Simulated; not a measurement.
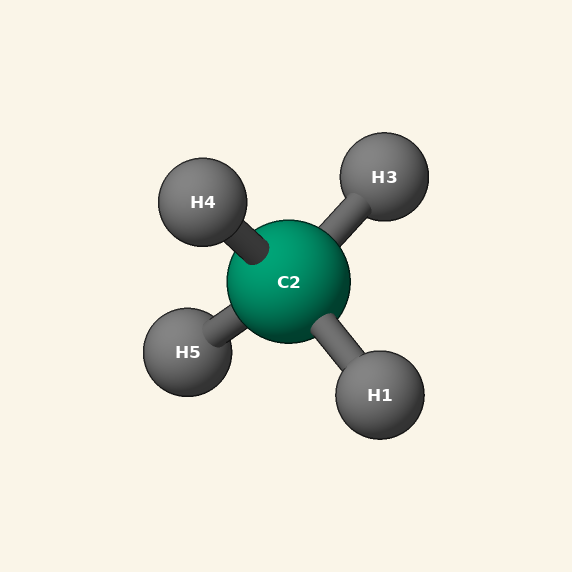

The questions are on Mulliken charges. Computed geometry: PBE0-D4/def2-TZVP optimisation. Properties computed with RKS PBE0-D4/def2-TZVP.

List the Mulliken charges.

```tsv
atom	value (e)
H1	0.13
C2	−0.53
H3	0.13
H4	0.13
H5	0.13
```

Mulliken values depend strongly on the basis set and can even reverse the polarity of a bond.

The PBE0-D4/def2-TZVP relaxation behind this (5 atoms in its input) took 0.75 s of wall time on 4 threads of Arm Neoverse V1. The host was shared, and the program was a development build.
